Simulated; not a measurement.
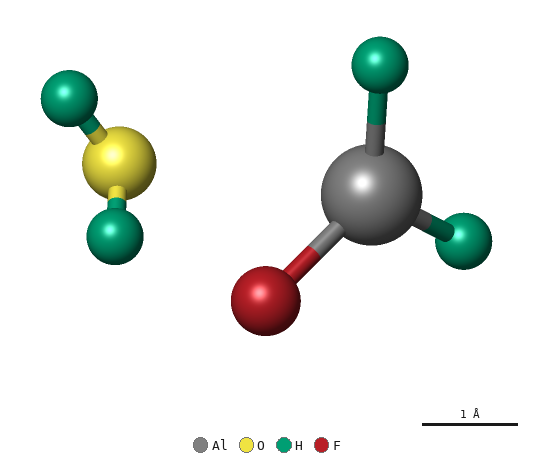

AlH4OF, before the relaxation. The picture is a ball-and-stick view, seen at a tilt.

The run was meant to prepare an end point of a later path (reaction) calculation, from a guessed geometry; whether the relaxed structure still is that end point isn't judged here.

The calculation used RKS PBE0-D4/def2-mTZVP.

Input file:
```yaml
crystal:
  periodic: [false, false, false]
  atoms:
    - { symbol: Al, position_ang: [0.057132, 0.421095, -0.505818] }
    - { symbol: O, position_ang: [-0.04213, 0.000954, 2.425397] }
    - { symbol: H, position_ang: [-0.943103, -0.135288, 2.742708] }
    - { symbol: H, position_ang: [1.458401, -0.126558, -0.973925] }
    - { symbol: H, position_ang: [-1.359247, -0.150217, -0.906633] }
    - { symbol: F, position_ang: [0.054554, 1.878587, 0.335181] }
    - { symbol: H, position_ang: [0.013393, 0.969927, 2.253889] }
basis:
  gaussian: { orbitals: def2-mTZVP }
hamiltonian:
  xc: pbe0
  dispersion: d4
relax:
  f_tol: 0.03
  max_steps: 50
output:
  orbitals: {}
```

Command:
```bash
dft run input.yaml --threads 1 --pin off --max-ram 2048MiB --backend cpu --events-out ev --progress --plain --runs-dir out
```

Q: What does the optimiser find from here?

A: Over 8 geometry steps the energy falls by 0.643 eV. Largest force component: 0.82 eV/Å at the start, 0.0092 eV/Å at the end. The largest move after the best rigid fit is that of H3, 0.60 Å. By element the largest moves are H 0.60 Å, O 0.55 Å, Al 0.41 Å, F 0.25 Å. Near-neighbour distances that change, for instance: Al1–O2 2.963 → 2.011 Å, Al1–H5 1.579 → 1.595 Å, O2–H7 0.986 → 0.971 Å, Al1–H4 1.576 → 1.585 Å. New bonds form, among them: Al1–O2 (2.96 → 2.01 Å). Bond angles that change, for instance: H4–Al1–H5 126.6° → 122.4°, H3–O2–H7 104.4° → 106.5°. The run took 12 s on 1 thread of Intel(R) Xeon(R) 6975P-C (Granite Rapids), with other jobs on the host, peak memory 0.15 GiB.

Final geometry:

```xyz
7

Al    0.0277    0.4250   -0.0945
O    -0.0112    0.0886    1.8874
H    -0.8337   -0.3253    2.1822
H     1.3731   -0.2338   -0.6117
H    -1.4079   -0.1637   -0.4634
F     0.0939    2.0849    0.2062
H    -0.0028    0.9828    2.2646
```

After the run, drawn alike:

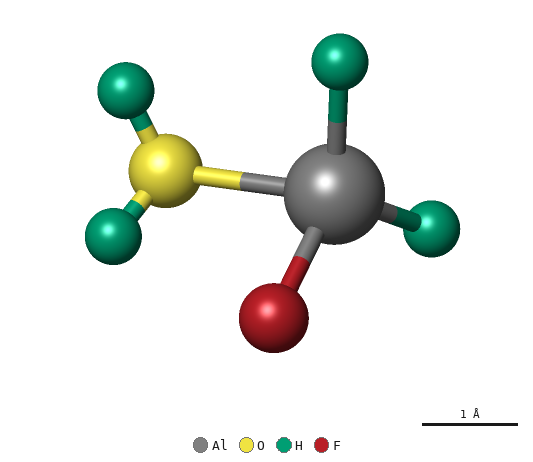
